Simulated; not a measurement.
## Two runs on BiCl$_{2}$F$_{2}$

System: BiCl$_{2}$F$_{2}$, charge −1.
Method of the first run: RKS SPW92 (LDA)/def2-SVPD.

Text and figures count atoms from 1; the logs count them from 0 in places.

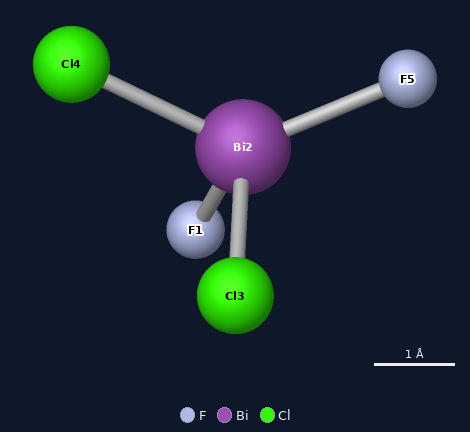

The structure as given in the input (ball-and-stick view, seen at a tilt; atoms are numbered from 1 in the order of the input). Sticks mark near contacts.

**Input file, the first run**
```yaml
crystal:
  periodic: [false, false, false]
  atoms:
    - { symbol: F, position_ang: [-0.001254, 1.823043, -0.347385] }
    - { symbol: Bi, position_ang: [4.8e-05, 0.164814, 0.844514] }
    - { symbol: Cl, position_ang: [1.866506, -0.992996, -0.248612] }
    - { symbol: Cl, position_ang: [-1.865299, -0.99486, -0.248517] }
    - { symbol: F, position_ang: [0.61, 0.0, 3.05] }
total_charge: -1
basis:
  gaussian: { orbitals: def2-SVPD }
hamiltonian:
  xc: lda
output:
  forces: true
```

Command:
```bash
dft run input.yaml --threads 1 --pin off --max-ram 2560MiB --backend cpu --events-out ev --progress --plain --runs-dir out
```

Hardware: 1 thread of Arm Neoverse N1, 98 GiB of memory available, shared host.

**Output (the first run)**
```
Engine: dft, aarch64-unknown-linux-gnu
Functional definition: SPW92
  exchange = slater_x
  correlation = pw_c
1250 factors; their error is unknown
mean field evaluation 1: about -36189.5749 eV, gradient 2.8e1 eV
mean field evaluation 2: about -36164.7088 eV, gradient 1.2e2 eV
mean field evaluation 4: about -36191.5638 eV, gradient 9.6e0 eV
mean field evaluation 8: about -36191.7277 eV, gradient 9.2e-2 eV
mean field evaluation 16: about -36191.6954 eV, gradient 3.7e-5 eV
mean field -36191.69542562 eV, -1330.0202752794 hartree, gradient 3.7e-5 eV, S^2 0.000000; 0 other end points of the search recorded, 0 dependent functions left out
the calculation of the forces begins
reference -36191.69546490 eV, -1330.0202767226 hartree; 38, 38 occupied and 94, 94 virtual orbitals, 1250 factors
Total energy: -36191.69546490 eV, -1330.0202767226 hartree
Atom 0 at    -0.001254     1.823043    -0.347385 Å, force     0.094975     1.406260    -0.919620 eV/Å
Atom 1 at     0.000048     0.164814     0.844514 Å, force     0.508060    -0.031374     2.728165 eV/Å
Atom 2 at     1.866506    -0.992996    -0.248612 Å, force     0.856740    -0.540322    -0.538756 eV/Å
Atom 3 at    -1.865299    -0.994860    -0.248517 Å, force    -1.307521    -0.899408    -0.736282 eV/Å
Atom 4 at     0.610000     0.000000     3.050000 Å, force    -0.152255     0.064844    -0.533507 eV/Å
Dipole moment:    -0.208386     0.124214    -0.112896 e Å
```

For the second run the input was changed thus:
```diff
-    - { symbol: F, position_ang: [0.61, 0.0, 3.05] }
+    - { symbol: F, position_ang: [1.22, 0.0, -1.22] }
```

Predict how the results change.

With the same method and basis, the second run lies 163.0 kcal/mol higher. The largest force goes from 2.775 to 13.090 eV/Å.

**Output (the second run)**
```
Engine: dft, aarch64-unknown-linux-gnu
Functional definition: SPW92
  exchange = slater_x
  correlation = pw_c
1250 factors; their error is unknown
mean field evaluation 1: about -36181.6070 eV, gradient 3.3e1 eV
mean field evaluation 2: about -36160.5055 eV, gradient 9.7e1 eV
mean field evaluation 4: about -36183.4667 eV, gradient 1.8e1 eV
mean field evaluation 8: about -36184.6633 eV, gradient 4.1e-1 eV
mean field evaluation 16: about -36184.6287 eV, gradient 7.4e-4 eV
mean field -36184.62866472 eV, -1329.7605766064 hartree, gradient 1.4e-5 eV, S^2 0.000000; 2 other end points of the search recorded, 0 dependent functions left out
the calculation of the forces begins
reference -36184.62869982 eV, -1329.7605778960 hartree; 38, 38 occupied and 94, 94 virtual orbitals, 1250 factors
Total energy: -36184.62869982 eV, -1329.7605778960 hartree
Atom 0 at    -0.001254     1.823043    -0.347385 Å, force    -0.612506     2.053329    -0.111595 eV/Å
Atom 1 at     0.000048     0.164814     0.844514 Å, force    -1.449730     0.616408     2.571300 eV/Å
Atom 2 at     1.866506    -0.992996    -0.248612 Å, force     7.007598    -8.840750     6.639432 eV/Å
Atom 3 at    -1.865299    -0.994860    -0.248517 Å, force    -1.145684    -0.583717    -0.283524 eV/Å
Atom 4 at     1.220000     0.000000    -1.220000 Å, force    -3.799677     6.754729    -8.815612 eV/Å
Dipole moment:     0.003963     0.093739     0.589805 e Å
```

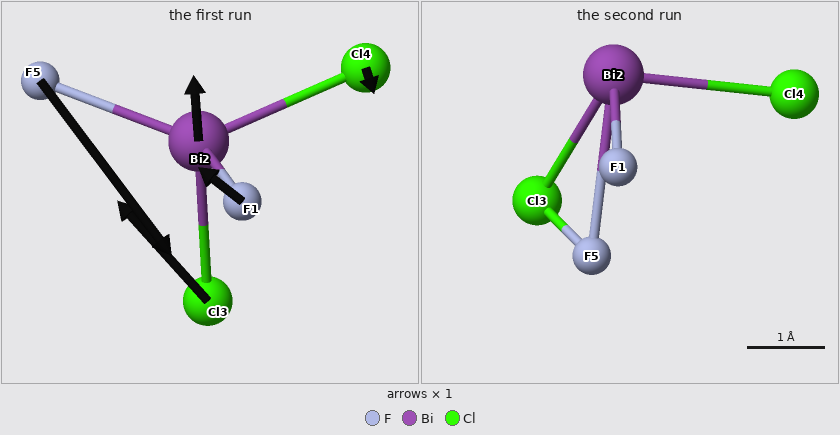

The two input geometries at one scale (ball-and-stick view, seen at an oblique angle). The black arrows on the first give the shifts of the atoms after the best rigid fit, at true length. F5 moves most after the best rigid fit: 2.86 Å. By element the largest moves are F 2.86 Å, Cl 1.77 Å, Bi 0.87 Å. Among the contacts that change: Cl3–F5 3.667 → 1.532 Å, Bi2–F5 2.294 → 2.404 Å.

**The two runs side by side**

| quantity | the first run | the second run |
| --- | --- | --- |
| outcome | converged | converged |
| total energy (hartree) | −1330.020277 | −1329.760578 |
| largest force (eV/Å) | 2.775 | 13.090 |
| basis functions | 132 | 132 |
| wall time (shared host) | 5.1 s | 6.8 s |
